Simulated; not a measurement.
# Cr: one candidate structure, part 2 of 3

Aim: relax Cr from this start, trigonal selenium type (P3_121, No. 152), and see where it ends.

DFT r2SCAN, scalar-relativistic, plane waves, PAW.

## (3) Coarse relaxation

input.yaml

```yaml
crystal:
  lattice:
    - [3.4412579625, 0.0, 0.0]
    - [-1.7206289813, 2.9802168165, 0.0]
    - [0.0, 0.0, 3.9042223541]
  atoms:
    - { symbol: Cr, position: [0.2254, 0.0, 0.3333333333] }
    - { symbol: Cr, position: [0.0, 0.2254, 0.6666666667] }
    - { symbol: Cr, position: [0.7746, 0.7746, 0.0] }
basis:
  ecutwfc: 500
kpoints:
  mp_grid: { grid: [6, 6, 4] }
hamiltonian:
  xc: r2scan
scf:
  occupations: { method: gaussian, width: 0.1 }
  lower_state_search: "off"
output:
  forces: true
  stress: true
  eigenvalues: true
relax:
  adjacent_minimum: "off"
  f_tol: 0.04
  max_steps: 70
  cell: { stress_tol: 0.4 }
```

What it wrote:

```text
Warning: RAYON_NUM_THREADS=4 ignored (pool sized by the plan → 4); use --threads N
Engine: dft, x86_64-unknown-linux-gnu
Pseudopotentials: kind: paw
Pseudopotential: Cr, paw, valence charge 14, recommended cutoff 500 eV (meta_gga), Cr.paw
Functional definition: r2SCAN
  parameter k0 = 0.174
  parameter k1 = 0.065
  parameter a1 = 4.9479
  exchange = r2scan_x(k0 = k0, k1 = k1, a1 = a1)
  correlation = r2scan_c
Crystal: 3 atoms, lattice volume = 40.041 Å³
Basis set: ecut = 500 eV, 1011 PW (Γ), exchange–correlation on 108×108×120 points (64 copies of the dense FFT grid, shifted against one another)
Bands: 26, of which v1, the nominal top of the filled ones, is band 21 counted from 1 (20 counted from 0)
Symmetry: 6 space group operations
Space group: P3121 (ITA 152), of the structure as read, at distance tolerance 3.4e-5 Å
k-points: 24 of 144 (time reversal used)
Non-local potential: Cr, projectors of the file, l = 0: 3, l = 1: 2, l = 2: 3, l = 3: 1
PAW form: soft (Blöchl's): semilocal exchange-correlation on the pseudo side does not see the compensation charge
PAW frozen core: Cr, regenerated for the run's functional (the file was generated under x = pbe(κ = 0.804, μ = 0.2195149727645171), c = pbe(β = 0.06672455060314922))
PAW one-centre angular grid: Cr, 590 points (default); XC on 160 Gauss nodes
Initial density: superposition of atomic densities (neutral atoms: chi_scale 0, normalization atom), corrected by the library's trained network
Initial wavefunctions: pseudopotential atomic-orbital guess
Functional: x = r2scan, c = r2scan; τ floored in thin density (d = 2e-4 eV/Å³)
SCF iter   1: F=-10141.901162 eV  HF=-10141.874143 eV  |F-HF|=2.70e-2  |Δ(HF+E_count)|=         —  Δρ=1.88e-2  dr2=8.69e-2  dr2_τ=7.51e-2  ethr=1.77e-3  ⟨swp⟩=3.3  Hψ=2178  notcnv=0
preconditioner: auto → Kerker (q_TF=auto, 2.750 Å⁻¹)  [metal: Δε(μ)=0.040 eV  Ē_g=3.999 eV  σ=0.100 eV  W_gap=0.22  n_scr=20 (ndim 8)  ℏωp=24.9 eV  f_vac=0.000  D(μ)=3.58/eV (n_scr^D=52)]
SCF iter   2: F=-10141.948101 eV  HF=-10141.934856 eV  |F-HF|=1.32e-2  |Δ(HF+E_count)|=   6.07e-2  Δρ=1.05e-2  dr2=2.69e-2  dr2_τ=2.20e-3  ethr=2.07e-4  ⟨swp⟩=2.8  Hψ=1487  notcnv=0  defer=4
SCF iter   3: F=-10141.951700 eV  HF=-10141.949907 eV  |F-HF|=1.79e-3  |Δ(HF+E_count)|=   1.51e-2  Δρ=5.42e-3  dr2=9.33e-3  dr2_τ=5.88e-4  ethr=6.41e-5  ⟨swp⟩=2.8  Hψ=1013  notcnv=0  defer=4
SCF iter   4: F=-10141.953887 eV  HF=-10141.953751 eV  |F-HF|=1.36e-4  |Δ(HF+E_count)|=   3.84e-3  Δρ=1.04e-3  dr2=3.96e-4  dr2_τ=3.88e-5  ethr=2.22e-5  ⟨swp⟩=2.0  Hψ=934  notcnv=0  defer=4
SCF iter   5: F=-10141.953960 eV  HF=-10141.953956 eV  |F-HF|=4.08e-6  |Δ(HF+E_count)|=   2.05e-4  Δρ=3.53e-4  dr2=3.76e-5  dr2_τ=1.38e-6  ethr=9.43e-7  ⟨swp⟩=2.1  Hψ=977  notcnv=0  defer=4
SCF iter   6: F=-10141.953971 eV  HF=-10141.953970 eV  |F-HF|=7.68e-7  |Δ(HF+E_count)|=   1.45e-5  Δρ=6.99e-5  dr2=9.74e-7  dr2_τ=7.48e-8  ethr=8.95e-8  ⟨swp⟩=2.0  Hψ=838  notcnv=0  defer=4
SCF iter   7: F=-10141.953971 eV  HF=-10141.953971 eV  |F-HF|=1.87e-8  |Δ(HF+E_count)|=   9.65e-7  Δρ=2.63e-5  dr2=1.86e-7  dr2_τ=8.53e-9  ethr=2.38e-10  ⟨swp⟩=5.8  Hψ=2543  notcnv=0
SCF iter   8: F=-10141.953971 eV  HF=-10141.953971 eV  |F-HF|=2.07e-9  |Δ(HF+E_count)|=   7.72e-8  Δρ=7.26e-6  dr2=1.56e-8  dr2_τ=6.18e-10  ethr=2.38e-10  ⟨swp⟩=4.0  Hψ=1940  notcnv=0
SCF 1 converged in 8 iterations: F = -10141.953971 eV  dr2 = 1.56e-8
relax step   1: F+E_penalty+E_count = -10141.95397128 eV  Δ(F+E_penalty+E_count) = +0.000e0 eV  max|allowed force component| = 4.337e0 eV/Å  Δτ_max = 0.0000 Å  P = +14.450 GPa  Ω = 40.041 Å³  (8 SCF iters, dr2 threshold 1.00e-7 eV, accepted)
Crystal: 3 atoms, lattice volume = 38.700 Å³
Basis set: ecut = 500 eV, 997 PW (Γ), exchange–correlation on 108×108×120 points (64 copies of the dense FFT grid, shifted against one another)
Initial density: handed on by an earlier stage of this run
Initial wavefunctions: those handed on with the density
iter 1 solved again at ethr=6.38e-4 eV; its pass at ethr=3.10e-3 eV (dr2=2.68e-1 eV) is discarded
SCF iter   1: F=-10142.686978 eV  HF=-10141.815202 eV  |F-HF|=8.72e-1  |Δ(HF+E_count)|=         —  Δρ=3.26e-2  dr2=2.68e-1  dr2_τ=1.70e0  ethr=6.38e-4  ⟨swp⟩=1.0  Hψ=3730  notcnv=0
preconditioner: auto → Kerker (q_TF=auto, 2.766 Å⁻¹)  [metal: Δε(μ)=0.014 eV  Ē_g=3.859 eV  σ=0.100 eV  W_gap=0.08  n_scr=20 (ndim 8)  ℏωp=25.3 eV  f_vac=0.000  D(μ)=5.04/eV (n_scr^D=70)]
SCF iter   2: F=-10142.873041 eV  HF=-10142.864400 eV  |F-HF|=8.64e-3  |Δ(HF+E_count)|=    1.05e0  Δρ=1.42e-2  dr2=3.65e-2  dr2_τ=3.81e-3  ethr=6.38e-4  ⟨swp⟩=2.2  Hψ=1348  notcnv=0
SCF iter   3: F=-10142.878911 eV  HF=-10142.875681 eV  |F-HF|=3.23e-3  |Δ(HF+E_count)|=   1.13e-2  Δρ=7.07e-3  dr2=9.62e-3  dr2_τ=1.29e-3  ethr=8.69e-5  ⟨swp⟩=1.2  Hψ=902  notcnv=0
SCF iter   4: F=-10142.881081 eV  HF=-10142.880864 eV  |F-HF|=2.17e-4  |Δ(HF+E_count)|=   5.18e-3  Δρ=1.48e-3  dr2=4.40e-4  dr2_τ=4.30e-5  ethr=2.29e-5  ⟨swp⟩=3.0  Hψ=1260  notcnv=0
SCF iter   5: F=-10142.881151 eV  HF=-10142.881144 eV  |F-HF|=7.21e-6  |Δ(HF+E_count)|=   2.80e-4  Δρ=4.01e-4  dr2=4.07e-5  dr2_τ=3.87e-6  ethr=1.05e-6  ⟨swp⟩=2.0  Hψ=938  notcnv=0
SCF iter   6: F=-10142.881154 eV  HF=-10142.881154 eV  |F-HF|=3.30e-7  |Δ(HF+E_count)|=   9.63e-6  Δρ=9.92e-5  dr2=2.60e-6  dr2_τ=1.23e-7  ethr=9.68e-8  ⟨swp⟩=2.1  Hψ=1089  notcnv=0  defer=1
SCF iter   7: F=-10142.881155 eV  HF=-10142.881155 eV  |F-HF|=2.80e-7  |Δ(HF+E_count)|=   1.20e-6  Δρ=5.88e-5  dr2=9.44e-7  dr2_τ=3.76e-8  ethr=7.14e-10  ⟨swp⟩=5.8  Hψ=2700  notcnv=0
SCF iter   8: F=-10142.881155 eV  HF=-10142.881155 eV  |F-HF|=2.28e-8  |Δ(HF+E_count)|=   9.92e-8  Δρ=1.30e-5  dr2=3.62e-8  dr2_τ=1.60e-9  ethr=7.14e-10  ⟨swp⟩=2.3  Hψ=2084  notcnv=0
SCF 2 converged in 8 iterations: F = -10142.881155 eV  dr2 = 3.62e-8
relax step   2: F+E_penalty+E_count = -10142.88115513 eV  Δ(F+E_penalty+E_count) = -9.272e-1 eV  max|allowed force component| = 3.693e0 eV/Å  Δτ_max = 0.0873 Å  P = +10.597 GPa  Ω = 38.700 Å³  energy of the carried Pulay correction = +1.149e-3 eV  (8 SCF iters, dr2 threshold 3.00e-7 eV, accepted)
Crystal: 3 atoms, lattice volume = 36.859 Å³
Basis set: ecut = 500 eV, 925 PW (Γ), exchange–correlation on 108×108×120 points (64 copies of the dense FFT grid, shifted against one another)
iter 1 solved again at ethr=1.58e-3 eV; its pass at ethr=3.10e-3 eV (dr2=6.65e-1 eV) is discarded
SCF iter   1: F=-10143.880346 eV  HF=-10142.900903 eV  |F-HF|=9.79e-1  |Δ(HF+E_count)|=         —  Δρ=5.67e-2  dr2=6.67e-1  dr2_τ=4.81e0  ethr=1.58e-3  ⟨swp⟩=1.0  Hψ=3894  notcnv=0
preconditioner: auto → Kerker (q_TF=auto, 2.788 Å⁻¹)  [metal: Δε(μ)=0.035 eV  Ē_g=3.838 eV  σ=0.100 eV  W_gap=0.19  n_scr=20 (ndim 8)  ℏωp=25.9 eV  f_vac=0.000  D(μ)=3.34/eV (n_scr^D=28)]
SCF iter   2: F=-10144.229216 eV  HF=-10144.212839 eV  |F-HF|=1.64e-2  |Δ(HF+E_count)|=    1.31e0  Δρ=2.59e-2  dr2=1.10e-1  dr2_τ=1.37e-2  ethr=1.58e-3  ⟨swp⟩=2.4  Hψ=1357  notcnv=0
SCF iter   3: F=-10144.253248 eV  HF=-10144.243496 eV  |F-HF|=9.75e-3  |Δ(HF+E_count)|=   3.07e-2  Δρ=9.94e-3  dr2=1.55e-2  dr2_τ=2.84e-3  ethr=2.63e-4  ⟨swp⟩=2.5  Hψ=1204  notcnv=0  defer=13
SCF iter   4: F=-10144.256395 eV  HF=-10144.255674 eV  |F-HF|=7.21e-4  |Δ(HF+E_count)|=   1.22e-2  Δρ=2.07e-3  dr2=7.85e-4  dr2_τ=1.10e-4  ethr=3.69e-5  ⟨swp⟩=2.0  Hψ=1318  notcnv=0  defer=13
SCF iter   5: F=-10144.256480 eV  HF=-10144.256573 eV  |F-HF|=9.28e-5  |Δ(HF+E_count)|=   8.99e-4  Δρ=8.65e-4  dr2=1.59e-4  dr2_τ=8.76e-6  ethr=1.87e-6  ⟨swp⟩=2.1  Hψ=1119  notcnv=0  defer=13
SCF iter   6: F=-10144.256573 eV  HF=-10144.256575 eV  |F-HF|=1.68e-6  |Δ(HF+E_count)|=   1.76e-6  Δρ=2.47e-4  dr2=1.51e-5  dr2_τ=8.83e-7  ethr=3.80e-7  ⟨swp⟩=2.0  Hψ=1037  notcnv=0  defer=13
SCF iter   7: F=-10144.256579 eV  HF=-10144.256579 eV  |F-HF|=5.39e-7  |Δ(HF+E_count)|=   4.64e-6  Δρ=7.97e-5  dr2=2.03e-6  dr2_τ=5.82e-8  ethr=3.59e-8  ⟨swp⟩=2.0  Hψ=824  notcnv=0  defer=13
SCF iter   8: F=-10144.256579 eV  HF=-10144.256579 eV  |F-HF|=8.11e-8  |Δ(HF+E_count)|=   5.42e-8  Δρ=2.95e-5  dr2=2.62e-7  dr2_τ=7.65e-9  ethr=7.14e-10  ⟨swp⟩=6.5  Hψ=2856  notcnv=0
SCF 3 converged in 8 iterations: F = -10144.256579 eV  dr2 = 2.62e-7
relax step   3: F+E_penalty+E_count = -10144.25657912 eV  Δ(F+E_penalty+E_count) = -1.375e0 eV  max|allowed force component| = 1.776e0 eV/Å  Δτ_max = 0.1478 Å  P = +4.137 GPa  Ω = 36.859 Å³  energy of the carried Pulay correction = +2.794e-3 eV  (8 SCF iters, dr2 threshold 3.00e-7 eV, accepted)
[... from here on, the SCF cycles and remarks between the steps are left out ...]
relax step   4: F+E_penalty+E_count = -10144.93485124 eV  Δ(F+E_penalty+E_count) = -6.783e-1 eV  max|allowed force component| = 4.982e-1 eV/Å  Δτ_max = 0.0939 Å  P = +4.720 GPa  Ω = 35.684 Å³  energy of the carried Pulay correction = +3.885e-3 eV  (8 SCF iters, dr2 threshold 3.00e-7 eV, accepted)
relax step   5: F+E_penalty+E_count = -10145.56423439 eV  Δ(F+E_penalty+E_count) = -6.294e-1 eV  max|allowed force component| = 7.856e-2 eV/Å  Δτ_max = 0.0465 Å  P = +4.672 GPa  Ω = 35.023 Å³  energy of the carried Pulay correction = +4.514e-3 eV  (7 SCF iters, dr2 threshold 3.00e-7 eV, accepted)
relax step   6: F+E_penalty+E_count = -10146.14050710 eV  Δ(F+E_penalty+E_count) = -5.763e-1 eV  max|allowed force component| = 4.657e-1 eV/Å  Δτ_max = 0.0177 Å  P = +5.211 GPa  Ω = 34.480 Å³  energy of the carried Pulay correction = +5.039e-3 eV  (7 SCF iters, dr2 threshold 3.00e-7 eV, accepted)
relax step   7: F+E_penalty+E_count = -10146.71481843 eV  Δ(F+E_penalty+E_count) = -5.743e-1 eV  max|allowed force component| = 3.128e-1 eV/Å  Δτ_max = 0.0055 Å  P = +5.306 GPa  Ω = 33.946 Å³  energy of the carried Pulay correction = +5.563e-3 eV  (7 SCF iters, dr2 threshold 3.00e-7 eV, accepted)
relax step   8: F+E_penalty+E_count = -10147.14878055 eV  Δ(F+E_penalty+E_count) = -4.340e-1 eV  max|allowed force component| = 1.370e-1 eV/Å  Δτ_max = 0.0097 Å  P = +2.409 GPa  Ω = 33.812 Å³  energy of the carried Pulay correction = +5.696e-3 eV  (8 SCF iters, dr2 threshold 3.00e-7 eV, accepted)
relax step   9: F+E_penalty+E_count = -10147.23478196 eV  Δ(F+E_penalty+E_count) = -8.600e-2 eV  max|allowed force component| = 2.523e-2 eV/Å  Δτ_max = 0.0054 Å  P = +10.780 GPa  Ω = 32.753 Å³  energy of the carried Pulay correction = +6.762e-3 eV  (7 SCF iters, dr2 threshold 3.00e-7 eV, accepted)
relax step  10: F+E_penalty+E_count = -10147.13261245 eV  Δ(F+E_penalty+E_count) = +1.022e-1 eV  max|allowed force component| = 5.849e-1 eV/Å  Δτ_max = 0.0368 Å  P = -14.132 GPa  Ω = 36.088 Å³  energy of the carried Pulay correction = +3.506e-3 eV  (8 SCF iters, dr2 threshold 3.00e-7 eV, rejected (line search))
relax step  11: F+E_penalty+E_count = -10147.27791877 eV  Δ(F+E_penalty+E_count) = -4.314e-2 eV  max|allowed force component| = 2.250e-4 eV/Å  Δτ_max = 0.0011 Å  P = -0.062 GPa  Ω = 33.974 Å³  energy of the carried Pulay correction = +5.536e-3 eV  (9 SCF iters, accepted)
relax step  12: F+E_penalty+E_count = -10147.27836554 eV  Δ(F+E_penalty+E_count) = -4.468e-4 eV  max|allowed force component| = 1.358e-5 eV/Å  Δτ_max = 0.0000 Å  P = -0.068 GPa  Ω = 33.971 Å³  energy of the carried Pulay correction = +5.538e-3 eV  (5 SCF iters, dr2 threshold 3.00e-7 eV, accepted)
Basis set: ecut = 500 eV, 915 PW (Γ), exchange–correlation on 120×120×80 points (64 copies of the dense FFT grid, shifted against one another)
Initial wavefunctions: pseudopotential atomic-orbital guess (no wavefunctions were taken with the density)
iter 1 solved again at ethr=5.00e-8 eV; its pass at ethr=3.10e-3 eV (dr2=2.10e-5 eV) is discarded
SCF iter   1: F=-10147.282681 eV  HF=-10147.282230 eV  |F-HF|=4.51e-4  |Δ(HF+E_count)|=         —  Δρ=1.03e-3  dr2=1.59e-5  dr2_τ=7.41e-5  ethr=5.00e-8  ⟨swp⟩=2.6  Hψ=3570  notcnv=0
preconditioner: auto → none  [metal: Δε(μ)=0.055 eV  Ē_g=3.900 eV  σ=0.100 eV  W_gap=0.30  n_scr=8 (ndim 8)  ℏωp=27.0 eV  f_vac=0.000  D(μ)=2.62/eV (n_scr^D=32)]
SCF iter   2: F=-10147.282689 eV  HF=-10147.282572 eV  |F-HF|=1.17e-4  |Δ(HF+E_count)|=   3.42e-4  Δρ=5.16e-4  dr2=3.71e-6  dr2_τ=4.40e-5  ethr=3.79e-8  ⟨swp⟩=2.0  Hψ=937  notcnv=0
SCF iter   3: F=-10147.282689 eV  HF=-10147.282689 eV  |F-HF|=9.62e-9  |Δ(HF+E_count)|=   1.16e-4  Δρ=5.98e-5  dr2=5.43e-7  dr2_τ=1.78e-7  ethr=8.84e-9  ⟨swp⟩=2.0  Hψ=1128  notcnv=0
SCF iter   4: F=-10147.282689 eV  HF=-10147.282689 eV  |F-HF|=7.07e-8  |Δ(HF+E_count)|=   2.42e-7  Δρ=2.20e-5  dr2=7.61e-8  dr2_τ=3.47e-8  ethr=1.29e-9  ⟨swp⟩=2.6  Hψ=1106  notcnv=0
SCF iter   5: F=-10147.282689 eV  HF=-10147.282689 eV  |F-HF|=5.18e-9  |Δ(HF+E_count)|=   9.72e-8  Δρ=6.52e-6  dr2=6.17e-9  dr2_τ=1.89e-9  ethr=1.81e-10  ⟨swp⟩=2.0  Hψ=832  notcnv=0
SCF iter   6: F=-10147.282689 eV  HF=-10147.282689 eV  |F-HF|=3.27e-11  |Δ(HF+E_count)|=   7.56e-9  Δρ=1.11e-6  dr2=1.97e-10  dr2_τ=3.28e-11  ethr=4.57e-12  ⟨swp⟩=4.0  Hψ=1925  notcnv=0
SCF 13 converged in 6 iterations: F = -10147.282689 eV  dr2 = 1.97e-10
relax step  13: F+E_penalty+E_count = -10147.28268906 eV  Δ(F+E_penalty+E_count) = -4.324e-3 eV  max|allowed force component| = 1.432e-5 eV/Å  Δτ_max = 0.0000 Å  P = -0.046 GPa  Ω = 33.971 Å³  stress off target by 1.99e-1 GPa  SCF on the basis re-selected at this cell (its energy is not comparable with the rows above)  (6 SCF iters)
basis re-selected at this cell: Δ(F+E_penalty+E_count) = -4.324e-3 eV, ΔP = +0.022 GPa vs the last step (what re-selecting the basis moved, of the pressure what is left beyond the Pulay correction that the steps carried, after the strain that the cell walked since its last selection, with what the two solves' SCF thresholds leave and, on support functions, any second-order correction that the steps lacked; it is no measure of the basis error at this ecutwfc). The dense FFT grid was sized anew with the basis: this SCF ran on 30×30×20 points, the steps before it on 27×27×30, so part of this shift can come from that change (see relax.cell in the input reference). This SCF's stress stands 1.99e-1 GPa from its target on what of the cell is left free (relax.cell.stress_tol is 4.00e-1 GPa) and its largest allowed force component is 1.43e-5 eV/Å (relax.f_tol is 4.00e-2 eV/Å): within both
SCF converged after 6 iterations
Free energy (F): -10147.282689 eV
Harris-Foulkes:  -10147.282689 eV  (|F-HF|=3.27e-11)
Internal energy: -10147.269595 eV  (E = F + TS)
E sigma→0 (E₀):  -10147.276142 eV
Entropy (-TS):   -0.013094 eV (-4.365 meV/atom)
Fermi energy:    19.804644 eV
--- Per-component energies (eV) ---
  E_band       = -467.610471
  E_kinetic    = 1032.568419
  E_local      = -3467.286484  (includes V_loc(G=0)·N_el)
  E_nonlocal   = 235.869367
  E_hartree    = 1518.451179
  E_xc         = -414.835266
  E_vxc        = -603.684107  (∫ρ·V_xc dr)
  E_paw        = -3606.540525  (= ΣΔE_a)
  E_vpaw       = -740.052247  (= ΣTr[D̂ρ^β])
  E_aug_tail   = 0.000693  (compensation charges beyond the density's cutoff)
  E_vtau       = 38.070629  (kinetic-family band-sum trace: ∫τ·v_τ [+ j·A + Jᵃ·Aᵃ] dr)
  E_ewald      = -5444.679995
  E_core_change = -0.816982  (= ΣΔE_core)
  E_smearing   = -0.013094  (= −TS)
  E_closure    = -0.000000  (closes the sum)
  Σ components = -10147.282689   (vs F -10147.282689, Δ=0.00e0)
--- Forces (eV/Å), atoms counted from 1 ---
  atom   1  Cr    -0.00001432    -0.00000000     0.00000000
  atom   2  Cr     0.00000716    -0.00001240    -0.00000000
  atom   3  Cr     0.00000716     0.00001240     0.00000000
  max |Σ_I F_I| component: 0.00e0 eV/Å
--- Stress (GPa, compression-positive) ---
        0.030245      -0.000000      -0.000000
       -0.000000       0.030245       0.000000
       -0.000000       0.000000      -0.198810
  P = ⅓ Tr σ = -0.0461 GPa (-0.461 kbar)
--- Band table (eV; the first three rows and the last of 24) ---
  k-point 0: bands = ["-54.9558", "-54.6761", "-54.6761", "-25.1510", "-25.1510", "-25.1510", "-25.1510", "-24.6300", "-24.6300", "-24.4856", "-24.4189", "-24.4189", "11.3100", "16.7266", "16.7266", "17.5713", "17.5713", "17.5713", "17.5713", "18.6596", "18.6596", "19.0950", "21.2802", "21.2802", "21.3406", "21.3406"]
  k-point 1: bands = ["-54.8833", "-54.7036", "-54.6071", "-25.1923", "-25.1923", "-24.9518", "-24.9518", "-24.9479", "-24.8396", "-24.8175", "-24.4798", "-24.4798", "13.0306", "16.2044", "16.2044", "17.1157", "17.2974", "17.2974", "18.0757", "18.0757", "19.2766", "20.4356", "21.2257", "21.2257", "21.6963", "21.6963"]
  k-point 2: bands = ["-54.7591", "-54.7591", "-54.5610", "-25.1813", "-25.1813", "-25.1760", "-25.1760", "-25.0799", "-24.6751", "-24.6751", "-24.6751", "-24.6751", "15.2697", "15.2697", "16.3725", "16.3725", "17.1697", "17.1697", "17.1697", "17.1697", "21.5512", "21.5512", "21.5512", "21.5512", "22.1504", "22.5091"]
  k-point 23: bands = ["-54.6933", "-54.6933", "-54.6933", "-25.3743", "-25.3743", "-25.3743", "-24.8337", "-24.8337", "-24.8337", "-24.6234", "-24.6234", "-24.6234", "15.8414", "15.8414", "15.8414", "17.9406", "17.9406", "17.9406", "18.1491", "18.1491", "18.1491", "20.3491", "20.3491", "20.3491", "22.6134", "22.6134"]
--- Relaxed structure (12 steps of the walk, 11 accepted, 1 SCFs on fresh bases) ---
  F+E_penalty+E_count = -10147.28268906 eV   max|allowed force component| = 1.432e-5 eV/Å   (the final SCF, on the basis selected at the relaxed cell)
  cell:  # Å, volume = 33.9713 Å³
    - [3.9569351800251544, 3.31932565031292e-11, -7.749098148555326e-34]
    - [-1.9784675900413236, 3.426806387013538, -5.848104405556143e-33]
    - [-8.791611248861412e-34, -8.16887211873373e-33, 2.5053214339242906]
  atoms:
    - { symbol: Cr, position: [0.3333335376568244, 2.2435704035417585e-18, 0.3333333333333333] }
    - { symbol: Cr, position: [5.551115123125783e-17, 0.3333335376568244, 0.6666666666666666] }
    - { symbol: Cr, position: [0.6666664623431757, 0.6666664623431758, 4.7959150902613855e-36] }
```

Wall time 25 s (4 threads of an x86-64 CPU, shared host); peak memory 0.6 GiB.

Relaxation path:

| step | E - E(step 1) (eV/cell) | largest force component (eV/Å) | pressure (GPa) | volume (Å³) |
| --- | --- | --- | --- | --- |
| 1 | 0.0000 | 4.3366 | 14.45 | 40.04 |
| 2 | -0.9272 | 3.6925 | 10.60 | 38.70 |
| 3 | -2.3026 | 1.7765 | 4.14 | 36.86 |
| 4 | -2.9809 | 0.4982 | 4.72 | 35.68 |
| 5 | -3.6103 | 0.0786 | 4.67 | 35.02 |
| 6 | -4.1865 | 0.4657 | 5.21 | 34.48 |
| 7 | -4.7608 | 0.3128 | 5.31 | 33.95 |
| 8 | -5.1948 | 0.1370 | 2.41 | 33.81 |
| 9 | -5.2808 | 0.0252 | 10.78 | 32.75 |
| 10 | -5.1786 | 0.5849 | -14.13 | 36.09 |
| 11 | -5.3239 | 0.0002 | -0.06 | 33.97 |
| 12 | -5.3244 | 0.0000 | -0.07 | 33.97 |
| 13 | -5.3287 | 0.0000 | -0.05 | 33.97 |

Step 1 is the start. Step 13 repeats the geometry before it on a plane-wave basis chosen anew for that cell, so its energy need not be comparable with the rows above. The walk judges its steps with a correction for the finite basis (Pulay term) that this column leaves out, so accepted steps can climb here and lower ones be refused.

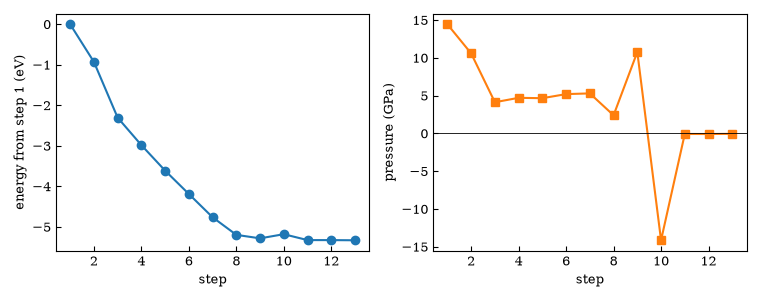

Energy and pressure along the relaxation.

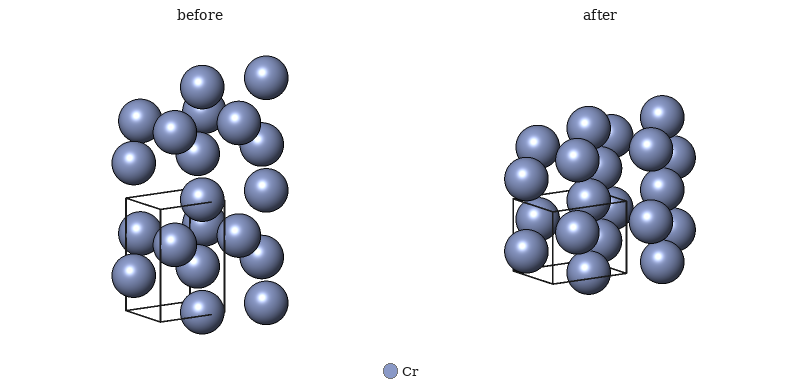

Before and after, at one scale.

|  | before | after | change |
| --- | --- | --- | --- |
| a (Å) | 3.441 | 3.957 | +15.0 % |
| b (Å) | 3.441 | 3.957 | +15.0 % |
| c (Å) | 3.904 | 2.505 | -35.8 % |
| volume (Å³/atom) | 13.35 | 11.32 | -15.2 % |
| shortest distance (Å) | 1.870 | 2.432 | +30.0 % |
| space group (0.01 Å) | P3_121 | R-3m | changed |

(Continued in part 3 of 3.)
